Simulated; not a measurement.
# Hf2N3: a trial structure relaxed

Where does Hf2N3 go from the start given, A-type sesquioxide type (P-3m1, No. 164)?

Program: an electronic-structure code. Level of theory: DFT PBE, scalar-relativistic, plane waves, PAW. These are calculated values, not measurements.

### 1 The structure to begin with

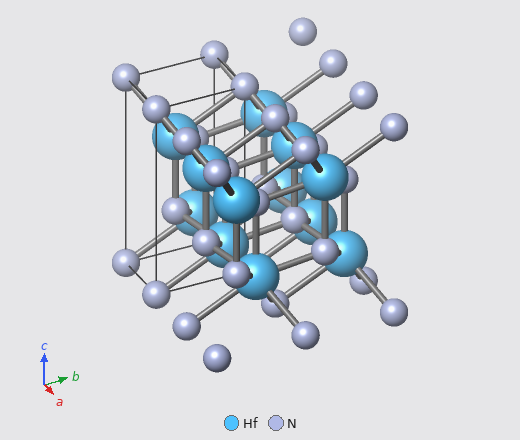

Start, viewed slightly off an axis; hafnium blue, nitrogen light blue. 3×2×1 cells are drawn. Atoms on the faces are drawn again on the opposite ones.

Structure file:

```
CELL_PARAMETERS angstrom
3.52357 0.00000 0.00000
-1.76178 3.05150 0.00000
0.00000 0.00000 5.48210
ATOMIC_POSITIONS crystal
Hf 0.33333 0.66667 0.24500
Hf 0.66667 0.33333 0.75500
N 0.00000 0.00000 0.00000
N 0.33333 0.66667 0.64500
N 0.66667 0.33333 0.35500
```

### 2 Quick check of gap, pressure and forces

input.yaml

```yaml
crystal:
  lattice:
    - [3.5235657266, 0.0, 0.0]
    - [-1.7617828633, 3.0514974311, 0.0]
    - [0.0, 0.0, 5.4820959147]
  atoms:
    - { symbol: Hf, position: [0.3333333333, 0.6666666667, 0.245] }
    - { symbol: Hf, position: [0.6666666667, 0.3333333333, 0.755] }
    - { symbol: "N", position: [0.0, 0.0, 0.0] }
    - { symbol: "N", position: [0.3333333333, 0.6666666667, 0.645] }
    - { symbol: "N", position: [0.6666666667, 0.3333333333, 0.355] }
basis:
  ecutwfc: 420
kpoints:
  mp_grid: { grid: [6, 6, 4] }
hamiltonian:
  xc: pbe
scf:
  occupations: { method: gaussian, width: 0.1 }
  lower_state_search: "off"
output:
  forces: true
  stress: true
  eigenvalues: true
```

Standard output, cut to the lines that bear on the results:

```text
[...]
SCF converged after 9 iterations
Free energy (F): -32600.360357 eV
[...]
E sigma→0 (E₀):  -32600.348025 eV
Entropy (-TS):   -0.024663 eV (-4.933 meV/atom)
Fermi energy:    17.321891 eV
[...]
--- Forces (eV/Å), atoms counted from 1 ---
  atom   1  Hf     0.00000000     0.00000000     0.82221248
  atom   2  Hf     0.00000000     0.00000000    -0.82221248
  atom   3  N      0.00000000     0.00000000     0.00000000
  atom   4  N      0.00000000     0.00000000     0.59013768
  atom   5  N      0.00000000     0.00000000    -0.59013768
[...]
--- Stress (GPa, compression-positive) ---
       -2.809520       0.000000       0.000000
       -0.000000      -2.809520       0.000000
        0.000000       0.000000       9.648058
  P = ⅓ Tr σ = 1.3430 GPa (13.430 kbar)
--- Band table (eV; the first three rows and the last of 24) ---
[...]
```

It took 5.7 s on 1 thread of an Arm CPU, shared host; peak memory 0.34 GiB.

The probe gives pressure 1.3 GPa, largest force 0.82 eV/Å, gap on this mesh none (metal). With stress or forces this large, a rough relaxation on a coarse mesh goes ahead of the careful one.

### 3 Coarse relaxation

input.yaml, as its differences from that of step 2:

```diff
@@ -24 +24,6 @@
   eigenvalues: true
+relax:
+  adjacent_minimum: "off"
+  f_tol: 0.04
+  max_steps: 70
+  cell: { stress_tol: 0.4 }
```

Standard output:

```text
Warning: RAYON_NUM_THREADS=1 ignored (pool sized by the plan → 1); use --threads N
Engine: dft, aarch64-unknown-linux-gnu
Pseudopotentials: kind: paw
Pseudopotential: Hf, paw, valence charge 26, recommended cutoff 420 eV (normal), Hf.paw
Pseudopotential: N, paw, valence charge 5, recommended cutoff 420 eV (normal), N.paw
Functional definition: PBE
  parameter kappa = 0.804
  parameter beta = 0.06672455060314922
  exchange = pbe_x(kappa = kappa, mu = beta*pi^2/3)
  correlation = pbe_c(beta = beta)
Crystal: 5 atoms, lattice volume = 58.944 Å³
Basis set: ecut = 420 eV, 1129 PW (Γ), exchange–correlation on 48×48×80 points (8 copies of the dense FFT grid, shifted against one another)
Bands: 41, of which v1, the nominal top of the filled ones, is band 34 counted from 1 (33 counted from 0)
Symmetry: 12 space group operations
Space group: P-3m1 (ITA 164), of the structure as read, at distance tolerance 3.9e-5 Å
k-points: 24 of 144
Non-local potential: Hf, projectors of the file, l = 0: 3, l = 1: 2, l = 2: 2, l = 3: 3
Non-local potential: N, projectors of the file, l = 0: 2, l = 1: 2, l = 2: 1
PAW form: soft (Blöchl's): semilocal exchange-correlation on the pseudo side does not see the compensation charge
PAW one-centre angular grid: Hf, 590 points (default); XC on 64 Gauss nodes
PAW one-centre angular grid: N, 110 points (default); XC on 64 Gauss nodes
Initial density: superposition of atomic densities (neutral atoms: chi_scale 0, normalization atom), corrected by the library's trained network
Initial wavefunctions: pseudopotential atomic-orbital guess
Functional: x = pbe(κ = 0.804, μ = 0.2195149727645171), c = pbe(β = 0.06672455060314922)
SCF iter   1: F=—  HF=-32600.372377 eV  |F-HF|=—  |Δ(HF+E_count)|=         —  Δρ=1.03e-2  dr2=8.44e-2  ethr=1.77e-3  ⟨swp⟩=4.9  Hψ=3155  notcnv=0
preconditioner: auto → LDOS  [metal: Δε(μ)=0.015 eV  Ē_g=17.424 eV  σ=0.100 eV  W_gap=0.09  n_scr=22 (ndim 8)  ℏωp=38.4 eV  f_vac=0.020  D(μ)=4.50/eV (n_scr^D=42)  β→1.0]
SCF iter   2: F=—  HF=-32600.365703 eV  |F-HF|=—  |Δ(HF+E_count)|=   6.67e-3  Δρ=5.84e-3  dr2=3.43e-2  ethr=1.26e-4  ⟨swp⟩=2.0  Hψ=1293  notcnv=0  defer=49
SCF iter   3: F=—  HF=-32600.363904 eV  |F-HF|=—  |Δ(HF+E_count)|=   1.80e-3  Δρ=3.81e-3  dr2=1.70e-2  ethr=5.12e-5  ⟨swp⟩=2.4  Hψ=1795  notcnv=0  defer=49
SCF iter   4: F=—  HF=-32600.361204 eV  |F-HF|=—  |Δ(HF+E_count)|=   2.70e-3  Δρ=2.01e-3  dr2=3.21e-3  ethr=2.53e-5  ⟨swp⟩=2.0  Hψ=1816  notcnv=0  defer=49
SCF iter   5: F=—  HF=-32600.360483 eV  |F-HF|=—  |Δ(HF+E_count)|=   7.21e-4  Δρ=8.26e-4  dr2=5.24e-4  ethr=4.79e-6  ⟨swp⟩=2.0  Hψ=1477  notcnv=0  defer=49
SCF iter   6: F=—  HF=-32600.360392 eV  |F-HF|=—  |Δ(HF+E_count)|=   9.13e-5  Δρ=3.73e-4  dr2=9.80e-5  ethr=7.83e-7  ⟨swp⟩=2.0  Hψ=1470  notcnv=0  defer=49
SCF iter   7: F=—  HF=-32600.360354 eV  |F-HF|=—  |Δ(HF+E_count)|=   3.79e-5  Δρ=1.26e-4  dr2=4.61e-6  ethr=1.46e-7  ⟨swp⟩=2.0  Hψ=1500  notcnv=0  defer=49
SCF iter   8: F=—  HF=-32600.360357 eV  |F-HF|=—  |Δ(HF+E_count)|=   2.81e-6  Δρ=2.72e-5  dr2=2.48e-7  ethr=6.89e-9  ⟨swp⟩=2.0  Hψ=1528  notcnv=0  defer=49
SCF iter   9: F=-32600.360357 eV  HF=-32600.360357 eV  |F-HF|=4.22e-9  |Δ(HF+E_count)|=   1.27e-7  Δρ=4.44e-6  dr2=7.14e-9  ethr=1.49e-10  ⟨swp⟩=8.6  Hψ=4031  notcnv=0
SCF 1 converged in 9 iterations: F = -32600.360357 eV  dr2 = 7.14e-9
relax step   1: F+E_penalty+E_count = -32600.36035688 eV  Δ(F+E_penalty+E_count) = +0.000e0 eV  max|allowed force component| = 8.222e-1 eV/Å  Δτ_max = 0.0000 Å  P = +1.343 GPa  Ω = 58.944 Å³  (9 SCF iters, dr2 threshold 1.00e-7 eV, accepted)
Crystal: 5 atoms, lattice volume = 61.047 Å³
Basis set: ecut = 420 eV, 1189 PW (Γ), exchange–correlation on 48×48×80 points (8 copies of the dense FFT grid, shifted against one another)
Initial density: handed on by an earlier stage of this run
Initial wavefunctions: those handed on with the density
iter 1 solved again at ethr=7.01e-4 eV; its pass at ethr=3.10e-3 eV (dr2=4.70e-1 eV) is discarded
SCF iter   1: F=—  HF=-32600.515966 eV  |F-HF|=—  |Δ(HF+E_count)|=         —  Δρ=2.32e-2  dr2=4.79e-1  ethr=7.01e-4  ⟨swp⟩=1.0  Hψ=4928  notcnv=0
preconditioner: auto → LDOS  [metal: Δε(μ)=0.071 eV  Ē_g=17.419 eV  σ=0.100 eV  W_gap=0.38  n_scr=22 (ndim 8)  ℏωp=37.7 eV  f_vac=0.013  D(μ)=2.89/eV (n_scr^D=22)  β→1.0]
SCF iter   2: F=—  HF=-32600.473624 eV  |F-HF|=—  |Δ(HF+E_count)|=   4.23e-2  Δρ=1.25e-2  dr2=1.03e-1  ethr=7.01e-4  ⟨swp⟩=3.2  Hψ=1872  notcnv=0
SCF iter   3: F=—  HF=-32600.462947 eV  |F-HF|=—  |Δ(HF+E_count)|=   1.07e-2  Δρ=7.35e-3  dr2=8.15e-2  ethr=1.53e-4  ⟨swp⟩=3.0  Hψ=2131  notcnv=0  defer=39
SCF iter   4: F=—  HF=-32600.448161 eV  |F-HF|=—  |Δ(HF+E_count)|=   1.48e-2  Δρ=2.41e-3  dr2=5.64e-3  ethr=1.22e-4  ⟨swp⟩=2.1  Hψ=1838  notcnv=0  defer=42
SCF iter   5: F=—  HF=-32600.447674 eV  |F-HF|=—  |Δ(HF+E_count)|=   4.88e-4  Δρ=8.07e-4  dr2=3.70e-4  ethr=8.42e-6  ⟨swp⟩=2.0  Hψ=1478  notcnv=0  defer=42
SCF iter   6: F=—  HF=-32600.447443 eV  |F-HF|=—  |Δ(HF+E_count)|=   2.30e-4  Δρ=2.30e-4  dr2=2.97e-5  ethr=5.52e-7  ⟨swp⟩=2.0  Hψ=1750  notcnv=0  defer=42
SCF iter   7: F=—  HF=-32600.447380 eV  |F-HF|=—  |Δ(HF+E_count)|=   6.33e-5  Δρ=6.28e-5  dr2=1.72e-6  ethr=4.43e-8  ⟨swp⟩=2.0  Hψ=1495  notcnv=0  defer=42
SCF iter   8: F=-32600.447381 eV  HF=-32600.447381 eV  |F-HF|=4.62e-8  |Δ(HF+E_count)|=   1.16e-6  Δρ=1.23e-5  dr2=3.87e-8  ethr=7.46e-10  ⟨swp⟩=9.5  Hψ=4894  notcnv=0
SCF 2 converged in 8 iterations: F = -32600.447381 eV  dr2 = 3.87e-8
relax step   2: F+E_penalty+E_count = -32600.44738125 eV  Δ(F+E_penalty+E_count) = -8.702e-2 eV  max|allowed force component| = 7.528e-1 eV/Å  Δτ_max = 0.0822 Å  P = -1.302 GPa  Ω = 61.047 Å³  energy of the carried Pulay correction = -6.856e-3 eV  (8 SCF iters, dr2 threshold 5.00e-7 eV, accepted)
Crystal: 5 atoms, lattice volume = 60.349 Å³
Basis set: ecut = 420 eV, 1165 PW (Γ), exchange–correlation on 48×48×80 points (8 copies of the dense FFT grid, shifted against one another)
iter 1 solved again at ethr=1.22e-4 eV; its pass at ethr=3.10e-3 eV (dr2=8.17e-2 eV) is discarded
SCF iter   1: F=—  HF=-32600.489059 eV  |F-HF|=—  |Δ(HF+E_count)|=         —  Δρ=9.12e-3  dr2=8.17e-2  ethr=1.22e-4  ⟨swp⟩=1.0  Hψ=4509  notcnv=0
preconditioner: auto → LDOS  [metal: Δε(μ)=0.032 eV  Ē_g=17.348 eV  σ=0.100 eV  W_gap=0.18  n_scr=22 (ndim 8)  ℏωp=37.9 eV  f_vac=0.016  D(μ)=4.41/eV (n_scr^D=42)  β→1.0]
SCF iter   2: F=—  HF=-32600.482920 eV  |F-HF|=—  |Δ(HF+E_count)|=   6.14e-3  Δρ=5.58e-3  dr2=2.58e-2  ethr=1.22e-4  ⟨swp⟩=2.0  Hψ=1398  notcnv=0
SCF iter   3: F=—  HF=-32600.481199 eV  |F-HF|=—  |Δ(HF+E_count)|=   1.72e-3  Δρ=3.51e-3  dr2=1.94e-2  ethr=3.85e-5  ⟨swp⟩=2.0  Hψ=1916  notcnv=0
SCF iter   4: F=—  HF=-32600.478166 eV  |F-HF|=—  |Δ(HF+E_count)|=   3.03e-3  Δρ=1.17e-3  dr2=1.20e-3  ethr=2.90e-5  ⟨swp⟩=2.5  Hψ=1672  notcnv=0
SCF iter   5: F=—  HF=-32600.478084 eV  |F-HF|=—  |Δ(HF+E_count)|=   8.28e-5  Δρ=3.20e-4  dr2=6.12e-5  ethr=1.80e-6  ⟨swp⟩=2.0  Hψ=1519  notcnv=0
SCF iter   6: F=—  HF=-32600.477995 eV  |F-HF|=—  |Δ(HF+E_count)|=   8.81e-5  Δρ=8.62e-5  dr2=3.90e-6  ethr=9.14e-8  ⟨swp⟩=2.0  Hψ=1788  notcnv=0
SCF iter   7: F=-32600.477996 eV  HF=-32600.477996 eV  |F-HF|=1.92e-7  |Δ(HF+E_count)|=   2.93e-7  Δρ=2.99e-5  dr2=3.41e-7  ethr=7.46e-10  ⟨swp⟩=4.9  Hψ=4878  notcnv=0
SCF 3 converged in 7 iterations: F = -32600.477996 eV  dr2 = 3.41e-7
relax step   3: F+E_penalty+E_count = -32600.47799590 eV  Δ(F+E_penalty+E_count) = -3.061e-2 eV  max|allowed force component| = 2.895e-1 eV/Å  Δτ_max = 0.0278 Å  P = -0.480 GPa  Ω = 60.349 Å³  energy of the carried Pulay correction = -4.608e-3 eV  (7 SCF iters, dr2 threshold 5.00e-7 eV, accepted)
[... 13 lines left out ...]
relax step   4: F+E_penalty+E_count = -32600.49821911 eV  Δ(F+E_penalty+E_count) = -2.022e-2 eV  max|allowed force component| = 1.286e-1 eV/Å  Δτ_max = 0.0245 Å  P = +0.426 GPa  Ω = 60.131 Å³  energy of the carried Pulay correction = -3.898e-3 eV  (8 SCF iters, dr2 threshold 5.00e-7 eV, accepted)
[... 12 lines left out ...]
relax step   5: F+E_penalty+E_count = -32600.49673756 eV  Δ(F+E_penalty+E_count) = +1.482e-3 eV  max|allowed force component| = 1.080e-1 eV/Å  Δτ_max = 0.0138 Å  P = -0.875 GPa  Ω = 60.401 Å³  energy of the carried Pulay correction = -4.777e-3 eV  (7 SCF iters, dr2 threshold 5.00e-7 eV, rejected (line search))
[... 12 lines left out ...]
relax step   6: F+E_penalty+E_count = -32600.49908321 eV  Δ(F+E_penalty+E_count) = -8.641e-4 eV  max|allowed force component| = 4.880e-3 eV/Å  Δτ_max = 0.0070 Å  P = -0.024 GPa  Ω = 60.198 Å³  energy of the carried Pulay correction = -4.116e-3 eV  (8 SCF iters, accepted)
[... 11 lines left out ...]
relax step   7: F+E_penalty+E_count = -32600.50747298 eV  Δ(F+E_penalty+E_count) = -8.390e-3 eV  max|allowed force component| = 1.135e-2 eV/Å  Δτ_max = 0.0000 Å  P = +0.138 GPa  Ω = 60.198 Å³  stress off target by 4.68e-1 GPa  SCF on the basis re-selected at this cell (its energy is not comparable with the rows above)  (7 SCF iters)
[... 11 lines left out ...]
relax step   8: F+E_penalty+E_count = -32600.50758441 eV  Δ(F+E_penalty+E_count) = -1.114e-4 eV  max|allowed force component| = 1.126e-3 eV/Å  Δτ_max = 0.0015 Å  P = +0.023 GPa  Ω = 60.258 Å³  energy of the carried Pulay correction = -1.464e-4 eV  (6 SCF iters, dr2 threshold 5.00e-7 eV, accepted)
iter 1 solved again at ethr=4.87e-8 eV; its pass at ethr=3.10e-3 eV (dr2=3.26e-5 eV) is discarded
SCF iter   1: F=—  HF=-32600.507668 eV  |F-HF|=—  |Δ(HF+E_count)|=         —  Δρ=1.48e-5  dr2=3.07e-8  ethr=4.87e-8  ⟨swp⟩=3.5  Hψ=5842  notcnv=0
preconditioner: auto → LDOS  [metal: Δε(μ)=0.097 eV  Ē_g=17.382 eV  σ=0.100 eV  W_gap=0.44  n_scr=22 (ndim 8)  ℏωp=38.0 eV  f_vac=0.016  D(μ)=4.55/eV (n_scr^D=42)  β→1.0]
SCF iter   2: F=—  HF=-32600.507632 eV  |F-HF|=—  |Δ(HF+E_count)|=   3.62e-5  Δρ=4.29e-6  dr2=5.43e-9  ethr=4.58e-11  ⟨swp⟩=3.1  Hψ=2365  notcnv=0
SCF iter   3: F=-32600.507632 eV  HF=-32600.507632 eV  |F-HF|=1.99e-9  |Δ(HF+E_count)|=  1.82e-10  Δρ=1.61e-6  dr2=1.01e-9  ethr=4.78e-12  ⟨swp⟩=6.1  Hψ=4269  notcnv=0
SCF 9 converged in 3 iterations: F = -32600.507632 eV  dr2 = 1.01e-9
relax step   9: F+E_penalty+E_count = -32600.50763166 eV  Δ(F+E_penalty+E_count) = -4.725e-5 eV  max|allowed force component| = 9.173e-4 eV/Å  Δτ_max = 0.0000 Å  P = +0.023 GPa  Ω = 60.258 Å³  stress off target by 5.08e-2 GPa  SCF on the basis re-selected at this cell (its energy is not comparable with the rows above)  (3 SCF iters)
basis re-selected at this cell: Δ(F+E_penalty+E_count) = -4.725e-5 eV, ΔP = -0.000 GPa vs the last step (what re-selecting the basis moved, of the pressure what is left beyond the Pulay correction that the steps carried, after the strain that the cell walked since its last selection, with what the two solves' SCF thresholds leave and, on support functions, any second-order correction that the steps lacked; it is no measure of the basis error at this ecutwfc). This SCF's stress stands 5.08e-2 GPa from its target on what of the cell is left free (relax.cell.stress_tol is 4.00e-1 GPa) and its largest allowed force component is 9.17e-4 eV/Å (relax.f_tol is 4.00e-2 eV/Å): within both
SCF converged after 3 iterations
Free energy (F): -32600.507632 eV
Harris-Foulkes:  -32600.507632 eV  (|F-HF|=1.99e-9)
Internal energy: -32600.484878 eV  (E = F + TS)
E sigma→0 (E₀):  -32600.496255 eV
Entropy (-TS):   -0.022754 eV (-4.551 meV/atom)
Fermi energy:    16.785272 eV
--- Per-component energies (eV) ---
  E_band       = 113.693492
  E_kinetic    = 1233.114017
  E_local      = -10924.673756  (includes V_loc(G=0)·N_el)
  E_nonlocal   = -2349.038999
  E_hartree    = 5062.139002
  E_xc         = -780.090099
  E_vxc        = -761.267970  (∫ρ·V_xc dr)
  E_paw        = -14235.786745  (= ΣΔE_a)
  E_vpaw       = 2791.279230  (= ΣTr[D̂ρ^β])
  E_aug_tail   = 0.000284  (compensation charges beyond the density's cutoff)
  E_ewald      = -10606.148581
  E_smearing   = -0.022754  (= −TS)
  E_closure    = 0.000000  (closes the sum)
  Σ components = -32600.507632   (vs F -32600.507632, Δ=0.00e0)
--- Forces (eV/Å), atoms counted from 1 ---
  atom   1  Hf     0.00000000    -0.00000000    -0.00091732
  atom   2  Hf     0.00000000     0.00000000     0.00091732
  atom   3  N      0.00000000     0.00000000     0.00000000
  atom   4  N     -0.00000000    -0.00000000     0.00011051
  atom   5  N      0.00000000     0.00000000    -0.00011051
  max |Σ_I F_I| component: 9.25e-17 eV/Å
--- Stress (GPa, compression-positive) ---
        0.009354       0.000000      -0.000000
        0.000000       0.009354       0.000000
       -0.000000       0.000000       0.050783
  P = ⅓ Tr σ = 0.0232 GPa (0.232 kbar)
--- Band table (eV; the first three rows and the last of 24) ---
  k-point 0: bands = ["-43.9470", "-43.9305", "-12.9607", "-12.5629", "-12.5348", "-12.5348", "-12.4879", "-12.4879", "2.0458", "3.7849", "4.7258", "6.1188", "6.1364", "6.1364", "6.1467", "6.1467", "6.1531", "6.1579", "6.1579", "6.1703", "6.1703", "6.2192", "6.2203", "6.3667", "6.3858", "13.0870", "13.3710", "13.3710", "13.3725", "13.3725", "14.1622", "16.7791", "16.7791", "17.8292", "19.9372", "19.9372", "20.1904", "22.3799", "22.3799", "22.6299", "23.1356"]
  k-point 1: bands = ["-43.9446", "-43.9329", "-12.9073", "-12.6213", "-12.5287", "-12.5287", "-12.4940", "-12.4940", "2.2654", "3.4963", "4.7534", "6.1241", "6.1328", "6.1328", "6.1419", "6.1419", "6.1484", "6.1618", "6.1618", "6.1756", "6.1756", "6.2193", "6.2201", "6.2571", "6.5670", "12.4725", "12.9407", "12.9407", "13.8502", "13.8502", "14.9858", "16.7588", "16.7588", "17.1782", "20.2355", "20.2355", "20.4342", "21.8575", "21.8575", "23.1255", "23.9754"]
  k-point 2: bands = ["-43.9398", "-43.9378", "-12.8041", "-12.7295", "-12.5185", "-12.5185", "-12.5043", "-12.5043", "2.7091", "2.9927", "4.7747", "6.1307", "6.1307", "6.1353", "6.1370", "6.1370", "6.1378", "6.1661", "6.1661", "6.1792", "6.1792", "6.2197", "6.2197", "6.2245", "6.6704", "12.1007", "12.7754", "12.7754", "14.0593", "14.0593", "15.9864", "16.2104", "16.7591", "16.7591", "20.6467", "20.6467", "20.6588", "21.2876", "21.2876", "23.5795", "24.9735"]
  k-point 23: bands = ["-43.9223", "-43.9223", "-12.9004", "-12.9004", "-12.7405", "-12.7396", "-12.6264", "-12.6264", "4.2371", "4.2371", "4.4355", "6.1404", "6.1404", "6.1424", "6.1466", "6.1466", "6.1497", "6.1645", "6.1650", "6.1650", "6.1912", "6.1912", "6.2299", "6.2548", "6.2548", "12.1796", "12.1796", "12.9809", "14.5220", "15.2691", "15.2691", "15.9676", "15.9676", "16.2083", "20.3407", "20.7817", "22.6977", "22.6977", "23.1249", "23.8651", "23.8651"]
--- Relaxed structure (7 steps of the walk, 6 accepted, 2 SCFs on fresh bases) ---
  F+E_penalty+E_count = -32600.50763166 eV   max|allowed force component| = 9.173e-4 eV/Å   (the final SCF, on the basis selected at the relaxed cell)
  cell:  # Å, volume = 60.2584 Å³
    - [3.465439394440936, 0.0, -1.6274674107650177e-33]
    - [-1.732719697220468, 3.001158550861212, -5.956944161712803e-34]
    - [-2.532074930961907e-33, -2.532074930961907e-33, 5.793890568904621]
  atoms:
    - { symbol: Hf, position: [0.33333333333333326, 0.6666666666666665, 0.2503807102373392] }
    - { symbol: Hf, position: [0.6666666666666665, 0.33333333333333326, 0.7496192897626607] }
    - { symbol: N, position: [-1.772822790536516e-34, -3.1083771788154865e-34, 1.6612803552848126e-19] }
    - { symbol: N, position: [0.33333333333333326, 0.6666666666666665, 0.6454962649317683] }
    - { symbol: N, position: [0.6666666666666665, 0.33333333333333326, 0.35450373506823185] }
```

Wall time 56 s (1 thread of an Arm CPU, shared host); peak memory 0.36 GiB.

Step by step:

| step | E - E(step 1) (eV/cell) | largest force component (eV/Å) | pressure (GPa) | volume (Å³) |
| --- | --- | --- | --- | --- |
| 1 | 0.0000 | 0.8222 | 1.34 | 58.94 |
| 2 | -0.0870 | 0.7528 | -1.30 | 61.05 |
| 3 | -0.1176 | 0.2895 | -0.48 | 60.35 |
| 4 | -0.1379 | 0.1286 | 0.43 | 60.13 |
| 5 | -0.1364 | 0.1080 | -0.87 | 60.40 |
| 6 | -0.1387 | 0.0049 | -0.02 | 60.20 |
| 7 | -0.1471 | 0.0113 | 0.14 | 60.20 |
| 8 | -0.1472 | 0.0011 | 0.02 | 60.26 |
| 9 | -0.1473 | 0.0009 | 0.02 | 60.26 |

Step 1 is the start. Steps 7, 9 each repeat the geometry before them on a plane-wave basis chosen anew, so the energy can jump there without any move. The walk judges its steps with a correction for the finite basis (Pulay term) that this column leaves out, so accepted steps can climb here and lower ones be refused.

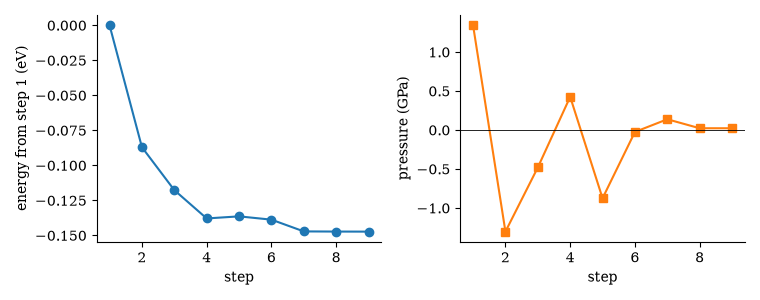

Energy and pressure along the relaxation.

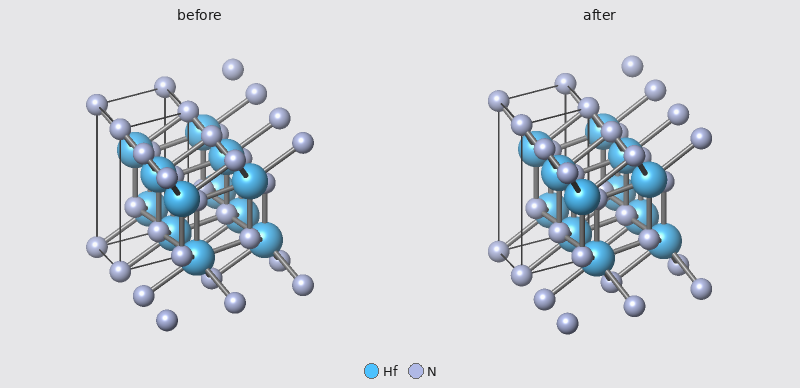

The structure before (left) and after (right) the relaxation, drawn at the same scale.

|  | before | after | change |
| --- | --- | --- | --- |
| a (Å) | 3.524 | 3.465 | -1.6 % |
| b (Å) | 3.524 | 3.465 | -1.6 % |
| c (Å) | 5.482 | 5.794 | +5.7 % |
| volume (Å³/atom) | 11.79 | 12.05 | +2.2 % |
| shortest distance (Å) | 2.122 | 2.090 | -1.5 % |
| space group (0.01 Å) | P-3m1 | P-3m1 | same |

The run keeps the 12 symmetry operations of the start, so it could not have lowered the symmetry.

(Continued in part 2 of 2.)
